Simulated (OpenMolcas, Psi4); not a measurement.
**How methods differ on CH5FOSi (SMILES CO[SiH2]F)**

CH5FOSi has 9 atoms, charge 0, and is taken as a singlet. SMILES: `CO[SiH2]F`. The coordinates come from a PBE0-D4/def2-TZVP relaxation. This is one conformer, not always the lowest.

Each level gives the HOMO–LUMO gap (eV). The values are calculated.

```tsv
level	kind	program	value (eV)	CPU time
SVWN5/def2-SVP	LDA	OpenMolcas	7.41	-
revPBE/def2-SVP	GGA	OpenMolcas	7.67	-
M06-L/def2-SVP	meta-GGA	OpenMolcas	8.55	-
B3LYP/def2-SVP	global hybrid	OpenMolcas	9.62	-
BHLYP/def2-SVP	global hybrid	OpenMolcas	12.56	-
M06-2X/def2-SVP	hybrid meta-GGA	OpenMolcas	12.49	-
PBE0/def2-SVP	global hybrid	OpenMolcas	10.16	-
CAM-B3LYP/def2-SVP (density fitting)	range-separated hybrid	Psi4	12.59	9.6 s
```

The values span 7.41 to 12.59 eV. Orbital gaps aren't excitation energies; they tend to grow with the share of exact exchange. CPU times are rough (shared hosts): they show what a rung costs within a factor of a few.

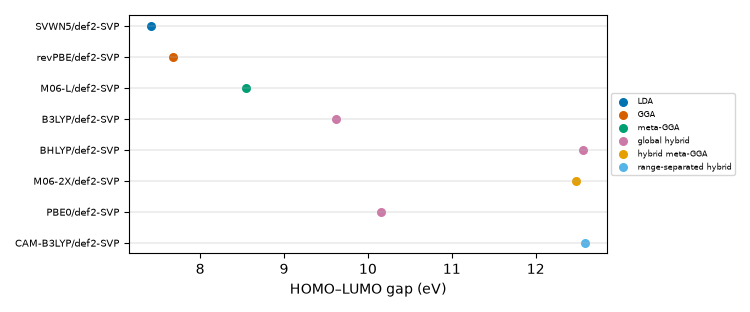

The values of the table, level by level.

Hardware used for the timed runs behind this: one thread of Intel Xeon Platinum 8259CL (Skylake/Cascade Lake). The machines were shared with other jobs.
